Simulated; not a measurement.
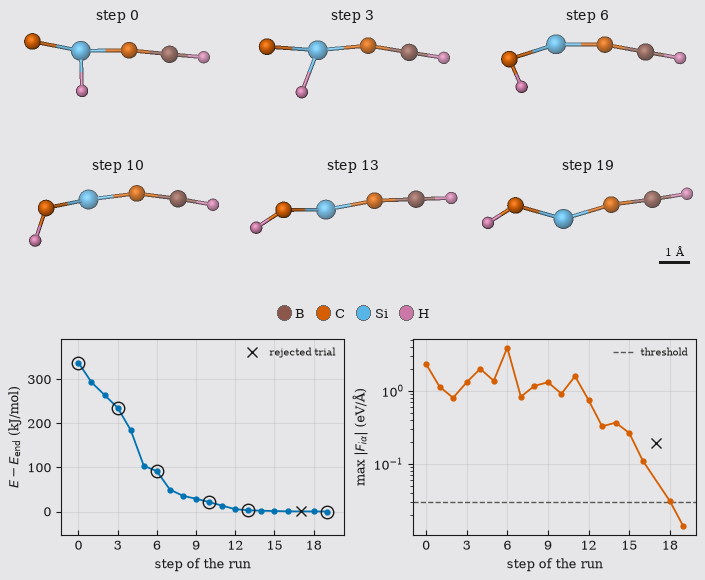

Frames of a relaxation of C2H2BSi (charge +1), marked on the history of the run. The picture is a ball-and-stick view, seen at a tilt.



These are results of RKS PBE-D4/def2-SVP, not measurements. Settings: force threshold 0.03 eV/Å; at most 250 steps.

What happens along the run?

Answer. The energy falls by 338.0 kJ/mol in 18 accepted moves (19 points after the start). The largest force component goes from 2.4 to 0.014 eV/Å. The line search rejected the trial step at point 17 of the run, counted from 0. The atom that moves furthest after the best rigid fit is an H atom (2.26 Å). By element the largest moves are H 2.26 Å, Si 0.75 Å, C 0.65 Å, B 0.47 Å. Near-neighbour distances that change, for instance: C–H 2.383 → 1.114 Å, H–Si 1.420 → 2.598 Å, C–Si 1.651 → 1.694 Å, B–H 1.171 → 1.193 Å. New bonds form, among them: C–H (2.38 → 1.11 Å). Bonds break, among them: H–Si (1.42 → 2.60 Å). Bond angles that change, for instance: C–Si–C 151.5° → 143.9°, B–C–Si 163.9° → 169.6°. From step 0 to 3: an H atom moves most (0.52 Å), energy −102.5 kJ/mol. From step 3 to 6: an H atom moves most (0.56 Å), energy −144.1 kJ/mol. From step 6 to 10: an H atom moves most (0.59 Å), energy −70.0 kJ/mol. From step 10 to 13: an H atom moves most (0.59 Å), energy −18.7 kJ/mol. From step 13 to 19: an H atom moves most (0.27 Å), energy −2.77 kJ/mol.

```json
{"step": "0", "E − E(0), kJ/mol": "0.00", "largest force component, eV/Å": "2.3588", "note": ""}
{"step": "1", "E − E(0), kJ/mol": "-44.73", "largest force component, eV/Å": "1.1464", "note": ""}
{"step": "2", "E − E(0), kJ/mol": "-73.55", "largest force component, eV/Å": "0.8082", "note": ""}
{"step": "3", "E − E(0), kJ/mol": "-102.48", "largest force component, eV/Å": "1.3176", "note": ""}
{"step": "4", "E − E(0), kJ/mol": "-153.05", "largest force component, eV/Å": "2.0219", "note": ""}
{"step": "5", "E − E(0), kJ/mol": "-234.14", "largest force component, eV/Å": "1.3815", "note": ""}
{"step": "6", "E − E(0), kJ/mol": "-246.54", "largest force component, eV/Å": "3.9290", "note": ""}
{"step": "7", "E − E(0), kJ/mol": "-288.21", "largest force component, eV/Å": "0.8357", "note": ""}
{"step": "8", "E − E(0), kJ/mol": "-302.47", "largest force component, eV/Å": "1.1757", "note": ""}
{"step": "9", "E − E(0), kJ/mol": "-309.02", "largest force component, eV/Å": "1.3194", "note": ""}
{"step": "10", "E − E(0), kJ/mol": "-316.52", "largest force component, eV/Å": "0.9202", "note": ""}
{"step": "11", "E − E(0), kJ/mol": "-324.73", "largest force component, eV/Å": "1.5989", "note": ""}
{"step": "12", "E − E(0), kJ/mol": "-332.73", "largest force component, eV/Å": "0.7518", "note": ""}
{"step": "13", "E − E(0), kJ/mol": "-335.19", "largest force component, eV/Å": "0.3286", "note": ""}
{"step": "14", "E − E(0), kJ/mol": "-336.17", "largest force component, eV/Å": "0.3692", "note": ""}
{"step": "15", "E − E(0), kJ/mol": "-336.88", "largest force component, eV/Å": "0.2670", "note": ""}
{"step": "16", "E − E(0), kJ/mol": "-337.64", "largest force component, eV/Å": "0.1114", "note": ""}
{"step": "17", "E − E(0), kJ/mol": "-337.61", "largest force component, eV/Å": "0.1927", "note": "rejected"}
{"step": "18", "E − E(0), kJ/mol": "-337.89", "largest force component, eV/Å": "0.0312", "note": ""}
{"step": "19", "E − E(0), kJ/mol": "-337.97", "largest force component, eV/Å": "0.0140", "note": ""}
```

Time and hardware: the run behind this (6 atoms in its input) took 23 s of wall time on 2 threads of Arm Neoverse V1. Command: `dft run in.yaml --threads 2 --pin off --events-out ev --progress --plain --max-ram 4352MiB`. The host was shared, and the program was a development build.
